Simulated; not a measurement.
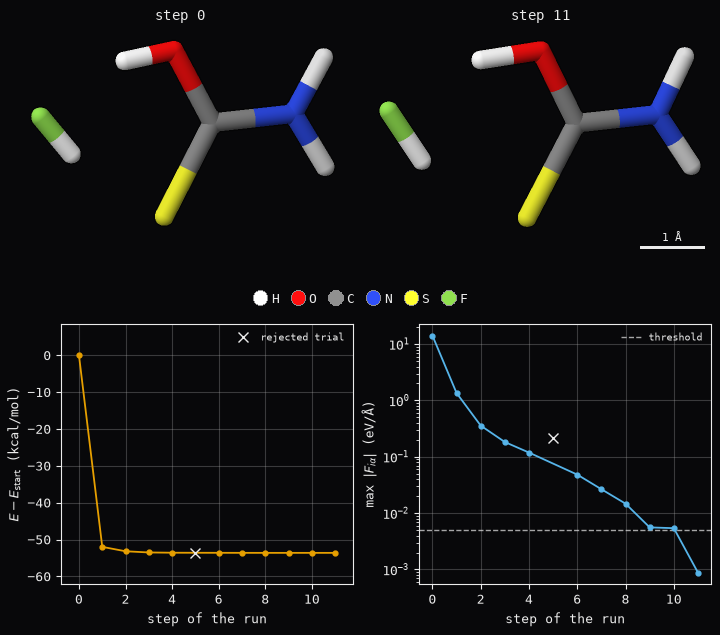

First and last geometry of a relaxation of CH$_{4}$FNOS (started from a transition state, displaced along its imaginary mode), with the history of the run. The picture is a stick view, seen at a tilt.

Computed with RKS PBE0-D4/def2-TZVP.

Input
```yaml
crystal:
  periodic: [false, false, false]
  atoms:
    - {symbol: H, position_ang: [-0.852281, 0.557670, -1.033338]}
    - {symbol: O, position_ang: [-0.779836, -0.209503, -0.783109]}
    - {symbol: C, position_ang: [0.128959, -0.249565, 0.193571]}
    - {symbol: N, position_ang: [0.338950, -1.463787, 0.691070]}
    - {symbol: S, position_ang: [0.936969, 1.084297, 0.752989]}
    - {symbol: H, position_ang: [-0.070977, 1.966925, -0.519215]}
    - {symbol: F, position_ang: [-0.579407, 2.144672, -1.100712]}
    - {symbol: H, position_ang: [1.017187, -1.545371, 1.431750]}
    - {symbol: H, position_ang: [-0.139566, -2.285337, 0.367096]}
basis:
  gaussian: {orbitals: def2-TZVP}
hamiltonian: {xc: pbe0, dispersion: d4}
relax: {f_tol: 0.005, max_steps: 200}
```

Read the history and describe the run.

It converged. Over 10 accepted moves (11 points after the start) the energy falls by 53.6 kcal/mol. The largest force component goes from 14 to 0.00088 eV/Å. The line search rejected the trial step at point 5 of the run, counted from 0. F7 moves most after the best rigid fit: 0.22 Å. By element the largest moves are F 0.22 Å, H 0.18 Å, O 0.11 Å, N 0.07 Å, C 0.07 Å, S 0.05 Å. Near-neighbour distances that change, for instance: H6–F7 0.793 → 0.974 Å, H1–O2 0.810 → 0.985 Å, S5–H6 1.848 → 1.980 Å, O2–C3 1.335 → 1.315 Å. Bond angles that change, for instance: C3–N4–H9 123.5° → 120.1°, C3–N4–H8 117.1° → 119.4°.

```csv
step,"E − E(0), kcal/mol","largest force component, eV/Å",note
0,0.00,14.1400,
1,-51.97,1.3520,
2,-53.17,0.3574,
3,-53.49,0.1828,
4,-53.56,0.1188,
5,-53.53,0.2137,rejected
6,-53.59,0.0483,
7,-53.60,0.0266,
8,-53.60,0.0147,
9,-53.60,0.0056,
10,-53.60,0.0054,
11,-53.60,0.0009,
```

Time and hardware: the PBE0-D4/def2-TZVP run behind this (9 atoms in its input) took 33 s of wall time on 4 threads (processor not recorded). The program was a development build.
